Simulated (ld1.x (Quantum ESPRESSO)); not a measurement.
# Run report: Ga, pseudopotential generation

System: gallium (Ga, Z = 31), core [Ar] 3d10, reference valence 4s2 4p0.75 (an ion of charge +0.25), valence charge 3.
Method: TM potential, Wu–Cohen, scalar-relativistic, made with ld1.x (Quantum ESPRESSO) 7.5.

**Input file**
```
 &input
   title='Ga', zed=31., rel=1, dft='WC', iswitch=3,
   config='[Ar] 3d10 4s2 4p0.75 4d-2',
   nld=3, rlderiv=2.25, eminld=-3.0, emaxld=5.0, deld=0.02
 /
 &inputp
   pseudotype=2, tm=.true., lloc=2,
   nlcc=.false.,
   file_pseudopw='Ga.UPF', file_wfcaegen='ae.wfc', file_wfcncgen='nc.wfc', file_beta='beta', file_chi='chi'
 /
3
4S  1  0   2.00   0.00  2.05  2.05  0.0
4P  2  1   0.75   0.00  1.85  1.85  0.0
4D  3  2  -2.00   0.15  1.85  1.85  0.0
 &test
   configts(1)='4s2 4p0.75'
 /
```

**Input of the test run**
```
 &input
   title='Ga', zed=31., rel=1, dft='WC', iswitch=2,
   config='[Ar] 3d10 4s2 4p0.75 4d-2'
 /
 &test
   file_pseudo='Ga.UPF', nconf=8,
   configts(1)='4s2 4p0.75',
   configts(2)='4s2 4p1',
   configts(3)='4s2 4p0',
   configts(4)='4s1 4p0',
   configts(5)='4s1 4p1',
   configts(6)='4s2 4p0.5',
   configts(7)='4s1 4p2',
   configts(8)='4s2 4p1.3'
 /
```

Launched with:
```bash
ld1.x < Ga.in > Ga.out
```

**Log**
```
     Program LD1 v.7.5
     --------------------------- All-electron run ----------------------------

     Ga
     scalar relativistic calculation

     atomic number is 31.00
     dft =WC   lsd =0 sic =0 latt =0  beta=0.20 tr2=1.0E-14
     Exchange-correlation= WC
                           (   1   4  11   4   0   0   0)
     mesh =1205 r(mesh) = 101.09016 a.u. xmin = -7.00 dx = 0.01250
     1 Ry =  13.60569312 eV, c = 137.03599908

     n l     nl                  e(Ry)          e(Ha)          e(eV)
     1 0     1S 1( 2.00)      -751.8378      -375.9189    -10229.2745
     2 0     2S 1( 2.00)       -92.8796       -46.4398     -1263.6910
     2 1     2P 1( 6.00)       -80.9031       -40.4516     -1100.7431
     3 0     3S 1( 2.00)       -11.0029        -5.5014      -149.7017
     3 1     3P 1( 6.00)        -7.3933        -3.6967      -100.5910
     3 2     3D 1(10.00)        -1.5438        -0.7719       -21.0044
     4 0     4S 1( 2.00)        -0.7851        -0.3926       -10.6820
     4 1     4P 1( 0.75)        -0.2961        -0.1481        -4.0288

     final scf error:  5.1E-16 reached in  34 iterations

     Etot =   -3886.869407 Ry,   -1943.434704 Ha,  -52883.552363 eV

     Ekin =    3952.915500 Ry,    1976.457750 Ha,   53782.155239 eV
     Encl =   -9364.237041 Ry,   -4682.118521 Ha, -127406.935514 eV
     Eh   =    1674.351629 Ry,     837.175815 Ha,   22780.714447 eV
     Exc  =    -149.899496 Ry,     -74.949748 Ha,   -2039.486536 eV

     normalization and overlap integrals

     s(1S/1S) =  1.000000  <r> =   0.0486  <r2> =    0.0032  r(max) =   0.0319
     s(2S/2S) =  1.000000  <r> =   0.2179  <r2> =    0.0560  r(max) =   0.1833
     s(2P/2P) =  1.000000  <r> =   0.1907  <r2> =    0.0446  r(max) =   0.1464
     s(3S/3S) =  1.000000  <r> =   0.6521  <r2> =    0.4912  r(max) =   0.5647
     s(3P/3P) =  1.000000  <r> =   0.6793  <r2> =    0.5446  r(max) =   0.5647
     s(3D/3D) =  1.000000  <r> =   0.8106  <r2> =    0.8626  r(max) =   0.5305
     s(4S/4S) =  1.000000  <r> =   2.3024  <r2> =    6.1438  r(max) =   1.8748
     s(4P/4P) =  1.000000  <r> =   3.1973  <r2> =   12.2126  r(max) =   2.4683

     ------------------------ End of All-electron run ------------------------

     --------------------- Generating NC pseudopotential ---------------------

      Generating local pot.: lloc=2, matching radius rcloc =   1.8500

      Wfc   4S  rcut= 2.046  Using Troullier-Martins method

      Wfc   4P  rcut= 1.852  Using Troullier-Martins method

     ------------------- End of pseudopotential generation -------------------

     --------------------------- All-electron run ----------------------------

     Ga
     scalar relativistic calculation

     atomic number is 31.00
     dft =WC   lsd =0 sic =0 latt =0  beta=0.20 tr2=1.0E-14
     Exchange-correlation= WC
                           (   1   4  11   4   0   0   0)
     mesh =1205 r(mesh) = 101.09016 a.u. xmin = -7.00 dx = 0.01250
     1 Ry =  13.60569312 eV, c = 137.03599908

     n l     nl                  e(Ry)          e(Ha)          e(eV)
     1 0     1S 1( 2.00)      -751.8378      -375.9189    -10229.2745
     2 0     2S 1( 2.00)       -92.8796       -46.4398     -1263.6910
     2 1     2P 1( 6.00)       -80.9031       -40.4516     -1100.7431
     3 0     3S 1( 2.00)       -11.0029        -5.5014      -149.7017
     3 1     3P 1( 6.00)        -7.3933        -3.6967      -100.5910
     3 2     3D 1(10.00)        -1.5438        -0.7719       -21.0044
     4 0     4S 1( 2.00)        -0.7851        -0.3926       -10.6820
     4 1     4P 1( 0.75)        -0.2961        -0.1481        -4.0288

     final scf error:  5.1E-16 reached in  34 iterations

     Etot =   -3886.869407 Ry,   -1943.434704 Ha,  -52883.552363 eV

     Ekin =    3952.915500 Ry,    1976.457750 Ha,   53782.155239 eV
     Encl =   -9364.237041 Ry,   -4682.118521 Ha, -127406.935514 eV
     Eh   =    1674.351629 Ry,     837.175815 Ha,   22780.714447 eV
     Exc  =    -149.899496 Ry,     -74.949748 Ha,   -2039.486536 eV

     normalization and overlap integrals

     s(1S/1S) =  1.000000  <r> =   0.0486  <r2> =    0.0032  r(max) =   0.0319
     s(2S/2S) =  1.000000  <r> =   0.2179  <r2> =    0.0560  r(max) =   0.1833
     s(2P/2P) =  1.000000  <r> =   0.1907  <r2> =    0.0446  r(max) =   0.1464
     s(3S/3S) =  1.000000  <r> =   0.6521  <r2> =    0.4912  r(max) =   0.5647
     s(3P/3P) =  1.000000  <r> =   0.6793  <r2> =    0.5446  r(max) =   0.5647
     s(3D/3D) =  1.000000  <r> =   0.8106  <r2> =    0.8626  r(max) =   0.5305
     s(4S/4S) =  1.000000  <r> =   2.3024  <r2> =    6.1438  r(max) =   1.8748
     s(4P/4P) =  1.000000  <r> =   3.1973  <r2> =   12.2126  r(max) =   2.4683

     ------------------------ End of All-electron run ------------------------

     Computing logarithmic derivative in   2.24742
     Computing logarithmic derivative in   2.24742
     Computing the partial wave expansion
     R is outside the sphere for l=    0 j= 0.00
     R is outside the sphere for l=    1 j= 0.00
       no projector for channel:   2

     ---------------------- Testing the pseudopotential ----------------------

     Ga
     scalar relativistic calculation

     atomic number is 31.00   valence charge is  3.00
     dft =WC   lsd =0 sic =0 latt =0  beta=0.20 tr2=1.0E-14
     mesh =1205 r(mesh) = 101.09016 xmin = -7.00 dx = 0.01250

     n l     nl             e AE (Ry)        e PS (Ry)    De AE-PS (Ry)
     1 0     4S   1( 2.00)       -0.78511       -0.78511        0.00000
     2 1     4P   1( 0.75)       -0.29611       -0.29611       -0.00000

     eps = 3.2E-15  iter = 19

     Etot =   -3886.869407 Ry,   -1943.434704 Ha,  -52883.552363 eV
     Etotps =    -4.150937 Ry,      -2.075469 Ha,     -56.476380 eV

     Ekin =       1.368001 Ry,       0.684000 Ha,      18.612596 eV
     Encl =      -4.967088 Ry,      -2.483544 Ha,     -67.580669 eV
     Ehrt =       2.704981 Ry,       1.352491 Ha,      36.803143 eV
     Ecxc =      -1.171872 Ry,      -0.585936 Ha,     -15.944125 eV
     Epseu=      -2.084960 Ry,      -1.042480 Ha,     -28.367325 eV

     ---------------------- End of pseudopotential test ----------------------
```

**Output of the test run (extracts)**
```
     ---------------------- Testing the pseudopotential ----------------------

     Ga
     scalar relativistic calculation

     atomic number is 31.00   valence charge is  3.00
     dft =WC   lsd =0 sic =0 latt =0  beta=0.20 tr2=1.0E-14
     mesh =1205 r(mesh) = 101.09016 xmin = -7.00 dx = 0.01250

     n l     nl             e AE (Ry)        e PS (Ry)    De AE-PS (Ry)
     1 0     4S   1( 2.00)       -0.78511       -0.78511        0.00000
     2 1     4P   1( 0.75)       -0.29611       -0.29611       -0.00000

     eps = 4.0E-15  iter = 24

     Etot =   -3886.869407 Ry,   -1943.434704 Ha,  -52883.552363 eV
     Etotps =    -4.150937 Ry,      -2.075469 Ha,     -56.476378 eV

     Ekin =       1.368001 Ry,       0.684001 Ha,      18.612603 eV
     Encl =      -4.967087 Ry,      -2.483543 Ha,     -67.580660 eV
     Ehrt =       2.704981 Ry,       1.352490 Ha,      36.803141 eV
     Ecxc =      -1.171872 Ry,      -0.585936 Ha,     -15.944124 eV
     Epseu=      -2.084961 Ry,      -1.042480 Ha,     -28.367338 eV

     ---------------------- End of pseudopotential test ----------------------

     ---------------------- Testing the pseudopotential ----------------------

     Ga
     scalar relativistic calculation

     atomic number is 31.00   valence charge is  3.00
     dft =WC   lsd =0 sic =0 latt =0  beta=0.20 tr2=1.0E-14
     mesh =1205 r(mesh) = 101.09016 xmin = -7.00 dx = 0.01250

     n l     nl             e AE (Ry)        e PS (Ry)    De AE-PS (Ry)
     1 0     4S   1( 2.00)       -0.66062       -0.66071        0.00009
     2 1     4P   1( 1.00)       -0.18789       -0.18796        0.00007

     eps = 9.6E-15  iter = 27

     Etot =   -3886.929707 Ry,   -1943.464854 Ha,  -52884.372790 eV
     Etotps =    -4.211260 Ry,      -2.105630 Ha,     -57.297117 eV
     dEtot_ae =      -0.060300 Ry
     dEtot_ps =      -0.060323 Ry,   Delta E=       0.000023 Ry

     Ekin =       1.447029 Ry,       0.723514 Ha,      19.687826 eV
     Encl =      -5.358349 Ry,      -2.679174 Ha,     -72.904051 eV
     Ehrt =       3.073518 Ry,       1.536759 Ha,      41.817339 eV
     Ecxc =      -1.253900 Ry,      -0.626950 Ha,     -17.060177 eV
     Epseu=      -2.119558 Ry,      -1.059779 Ha,     -28.838055 eV

     ---------------------- End of pseudopotential test ----------------------

     ---------------------- Testing the pseudopotential ----------------------

     Ga
     scalar relativistic calculation

     atomic number is 31.00   valence charge is  3.00
     dft =WC   lsd =0 sic =0 latt =0  beta=0.20 tr2=1.0E-14
     mesh =1205 r(mesh) = 101.09016 xmin = -7.00 dx = 0.01250

     n l     nl             e AE (Ry)        e PS (Ry)    De AE-PS (Ry)
     1 0     4S   1( 2.00)       -1.20627       -1.20599       -0.00028
     2 1     4P   1( 0.00)       -0.66612       -0.66503       -0.00109

     eps = 8.8E-15  iter = 83

     Etot =   -3886.512257 Ry,   -1943.256129 Ha,  -52878.693088 eV
     Etotps =    -3.794284 Ry,      -1.897142 Ha,     -51.623863 eV
     dEtot_ae =       0.357150 Ry
     dEtot_ps =       0.356653 Ry,   Delta E=       0.000497 Ry

     Ekin =       1.026861 Ry,       0.513431 Ha,      13.971157 eV
     Encl =      -3.700678 Ry,      -1.850339 Ha,     -50.350291 eV
     Ehrt =       1.642603 Ry,       0.821301 Ha,      22.348749 eV
     Ecxc =      -0.889420 Ry,      -0.444710 Ha,     -12.101172 eV
     Epseu=      -1.873650 Ry,      -0.936825 Ha,     -25.492305 eV

     ---------------------- End of pseudopotential test ----------------------

     ---------------------- Testing the pseudopotential ----------------------

     Ga
     scalar relativistic calculation

     atomic number is 31.00   valence charge is  3.00
     dft =WC   lsd =0 sic =0 latt =0  beta=0.20 tr2=1.0E-14
     mesh =1205 r(mesh) = 101.09016 xmin = -7.00 dx = 0.01250

     n l     nl             e AE (Ry)        e PS (Ry)    De AE-PS (Ry)
     1 0     4S   1( 1.00)       -1.91542       -2.06382        0.14840  !
     2 1     4P   1( 0.00)       -1.29684       -1.30517        0.00834  !

     eps = 1.9E-04  iter =201

     Etot =   -3884.955374 Ry,   -1942.477687 Ha,  -52857.510614 eV
     Etotps =    -2.375401 Ry,      -1.187701 Ha,     -32.318980 eV
     dEtot_ae =       1.914033 Ry
     dEtot_ps =       1.775536 Ry,   Delta E=       0.138497 Ry

     Ekin =      -0.529715 Ry,      -0.264858 Ha,      -7.207141 eV
     Encl =      -1.892713 Ry,      -0.946356 Ha,     -25.751671 eV
     Ehrt =       0.420855 Ry,       0.210428 Ha,       5.726025 eV
     Ecxc =      -0.373828 Ry,      -0.186914 Ha,      -5.086194 eV

     ---------------------- End of pseudopotential test ----------------------

     ---------------------- Testing the pseudopotential ----------------------

     Ga
     scalar relativistic calculation

     atomic number is 31.00   valence charge is  3.00
     dft =WC   lsd =0 sic =0 latt =0  beta=0.20 tr2=1.0E-14
     mesh =1205 r(mesh) = 101.09016 xmin = -7.00 dx = 0.01250

     n l     nl             e AE (Ry)        e PS (Ry)    De AE-PS (Ry)
     1 0     4S   1( 1.00)       -1.28651       -1.28462       -0.00189
     2 1     4P   1( 1.00)       -0.73243       -1.35616        0.62374  !

     eps = 3.7E-15  iter = 41

     Etot =   -3885.964945 Ry,   -1942.982473 Ha,  -52871.246529 eV
     Etotps =    -2.906605 Ry,      -1.453303 Ha,     -39.546382 eV
     dEtot_ae =       0.904462 Ry
     dEtot_ps =       1.244332 Ry,   Delta E=      -0.339870 Ry

     Ekin =      -0.381840 Ry,      -0.190920 Ha,      -5.195192 eV
     Encl =      -1.812046 Ry,      -0.906023 Ha,     -24.654145 eV
     Ehrt =       0.358902 Ry,       0.179451 Ha,       4.883107 eV
     Ecxc =      -0.322591 Ry,      -0.161295 Ha,      -4.389069 eV
     Epseu=      -0.749031 Ry,      -0.374515 Ha,     -10.191082 eV

     ---------------------- End of pseudopotential test ----------------------

     ---------------------- Testing the pseudopotential ----------------------

     Ga
     scalar relativistic calculation

     atomic number is 31.00   valence charge is  3.00
     dft =WC   lsd =0 sic =0 latt =0  beta=0.20 tr2=1.0E-14
     mesh =1205 r(mesh) = 101.09016 xmin = -7.00 dx = 0.01250

     n l     nl             e AE (Ry)        e PS (Ry)    De AE-PS (Ry)
     1 0     4S   1( 2.00)       -0.91854       -0.91789       -0.00066
     2 1     4P   1( 0.50)       -0.41278       -0.41227       -0.00051

     eps = 6.8E-15  iter = 84

     Etot =   -3886.780964 Ry,   -1943.390482 Ha,  -52882.349028 eV
     Etotps =    -4.062681 Ry,      -2.031341 Ha,     -55.275592 eV
     dEtot_ae =       0.088443 Ry
     dEtot_ps =       0.088256 Ry,   Delta E=       0.000187 Ry

     Ekin =       1.267796 Ry,       0.633898 Ha,      17.249237 eV
     Encl =      -4.574019 Ry,      -2.287010 Ha,     -62.232703 eV
     Ehrt =       2.339737 Ry,       1.169869 Ha,      31.833745 eV
     Ecxc =      -1.082760 Ry,      -0.541380 Ha,     -14.731702 eV
     Epseu=      -2.013434 Ry,      -1.006717 Ha,     -27.394169 eV

     ---------------------- End of pseudopotential test ----------------------

     ---------------------- Testing the pseudopotential ----------------------

     Ga
     scalar relativistic calculation

     atomic number is 31.00   valence charge is  3.00
     dft =WC   lsd =0 sic =0 latt =0  beta=0.20 tr2=1.0E-14
     mesh =1205 r(mesh) = 101.09016 xmin = -7.00 dx = 0.01250

     n l     nl             e AE (Ry)        e PS (Ry)    De AE-PS (Ry)
     1 0     4S   1( 1.00)       -0.74102       -0.73881       -0.00221
     2 1     4P   1( 2.00)       -0.24634       -0.24618       -0.00016

     eps = 5.3E-15  iter = 48

     Etot =   -3886.445734 Ry,   -1943.222867 Ha,  -52877.788002 eV
     Etotps =    -3.728449 Ry,      -1.864225 Ha,     -50.728137 eV
     dEtot_ae =       0.423673 Ry
     dEtot_ps =       0.422488 Ry,   Delta E=       0.001185 Ry

     Ekin =       1.643719 Ry,       0.821859 Ha,      22.363930 eV
     Encl =      -5.321816 Ry,      -2.660908 Ha,     -72.407000 eV
     Ehrt =       2.843169 Ry,       1.421584 Ha,      38.683280 eV
     Ecxc =      -1.162907 Ry,      -0.581454 Ha,     -15.822162 eV
     Epseu=      -1.730613 Ry,      -0.865306 Ha,     -23.546186 eV

     ---------------------- End of pseudopotential test ----------------------

     ---------------------- Testing the pseudopotential ----------------------

     Ga
     scalar relativistic calculation

     atomic number is 31.00   valence charge is  3.00
     dft =WC   lsd =0 sic =0 latt =0  beta=0.20 tr2=1.0E-14
     mesh =1205 r(mesh) = 101.09016 xmin = -7.00 dx = 0.01250

     n l     nl             e AE (Ry)        e PS (Ry)    De AE-PS (Ry)
     1 0     4S   1( 2.00)       -0.52669       -0.52676        0.00007
     2 1     4P   1( 1.30)       -0.07216       -0.07226        0.00010

     eps = 9.2E-15  iter = 33

     Etot =   -3886.968268 Ry,   -1943.484134 Ha,  -52884.897437 eV
     Etotps =    -4.249850 Ry,      -2.124925 Ha,     -57.822152 eV
     dEtot_ae =      -0.098861 Ry
     dEtot_ps =      -0.098913 Ry,   Delta E=       0.000051 Ry

     Ekin =       1.508281 Ry,       0.754141 Ha,      20.521209 eV
     Encl =      -5.786364 Ry,      -2.893182 Ha,     -78.727495 eV
     Ehrt =       3.500398 Ry,       1.750199 Ha,      47.625339 eV
     Ecxc =      -1.338381 Ry,      -0.669190 Ha,     -18.209597 eV
     Epseu=      -2.133784 Ry,      -1.066892 Ha,     -29.031608 eV

     ---------------------- End of pseudopotential test ----------------------
```

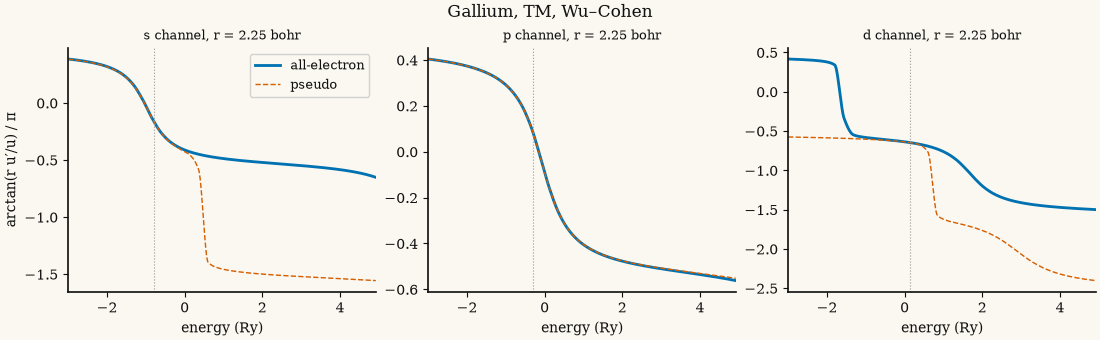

Fig. 1: Unwrapped phase arctan(r u′/u) in units of π against energy, all-electron (solid) and pseudo (dashed); the pseudo phase is matched to the all-electron one at the reference energy. Here u = r R(r). A near-vertical step is a level narrower than the spacing of the points behind the curves. The dotted line marks the reference energy of the channel.

- Ghost states: Going away from the reference energies, the phases part by more than π/2 in: s at about 0.5 Ry (above its reference energy, pseudo phase lower); d at about 0.7 Ry (above its reference energy, pseudo phase lower); d at about -1.7 Ry (below its reference energy, pseudo phase lower, at the 3d core level, which only the all-electron atom has). Such a step is either a state that only one of the two atoms has or an ordinary level shifted in energy. The separate test gives: ghost states below the valence levels: s at -618.2 eV, p at -262.9 eV. The bound ghosts lie below the range of the plot.
- Range over which the phases agree within 0.05 rad: s: up to about 0.0 Ry; p: over the whole range drawn; d: between about -0.8 and 0.5 Ry.

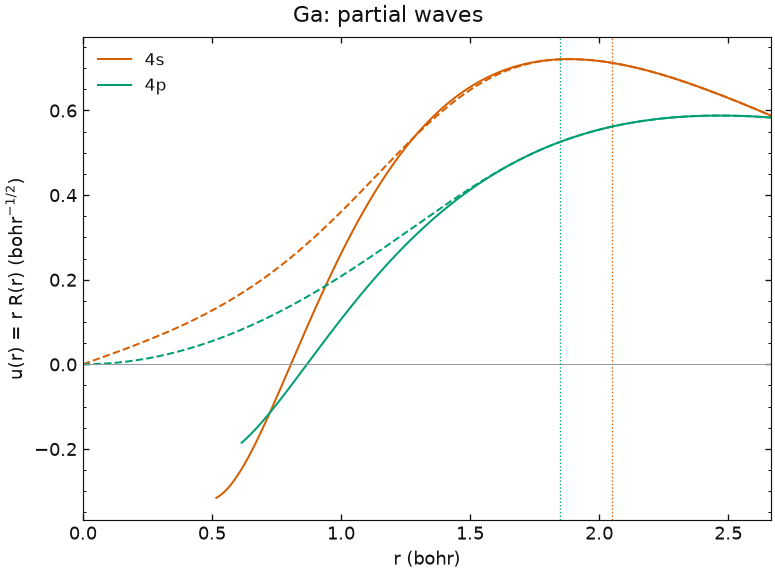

Fig. 2: Partial waves u(r) = r R(r), all-electron (solid) and pseudo (dashed). Dotted lines mark the matching radii. The innermost oscillations of some all-electron curves aren't drawn. Pseudo-waves: 4s has no node; 4p has no node.

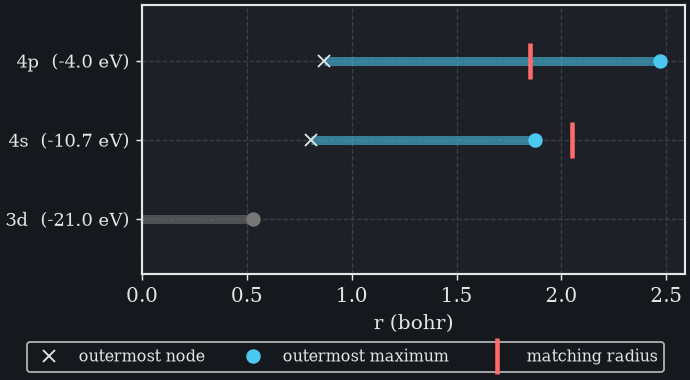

Fig. 3: Outer shells of the all-electron reference atom: each bar runs from the outermost node (or the nucleus) to the outermost maximum of u(r); the tick is the radius chosen for the pseudo-wave. Shells without a tick have no pseudo-wave of their own. Levels, nodes and maxima are from ld1.x, scalar-relativistic.

- Radii against the shells: 4s: 2.05 bohr, outside the maximum; 4p: 1.85 bohr, between node and maximum.

**Summary**

- outcome: generated, with a ghost state
- cutoffs needed: 12 Ry and 35 Ry (the cutoffs, on a coarse ladder, from which the occupation-weighted sum of valence levels, in a spherical-Bessel basis at the reference potential, stays within 10 and 1 mRy of its value at 400 Ry); ghost states and empty shells don't enter this sum
- ghost test: ghost states below the valence levels: s at -618.2 eV, p at -262.9 eV (spherical-Bessel basis up to 400 Ry, 20 bohr box)
- configuration tests: 2 of 7 tests not solved
- largest excitation error among the tests solved: +16 meV (all-electron minus pseudo) for 4s1 4p2
- clearest signs, in the scattering phases, of states that the all-electron atom lacks: s near 0.3 Ry
- range over which the phases arctan(r u′/u) at the test radius agree within 0.05 rad (a looser test near the poles than one of phase shifts): s: up to about 0.0 Ry; p: over the whole range computed; d: between about -0.8 and 0.5 Ry
- hardware: 1 CPU thread, shared host
- wall time: 3.9 s

**Remarks**

The potential has a bound ghost state, so it can't be used as it stands.
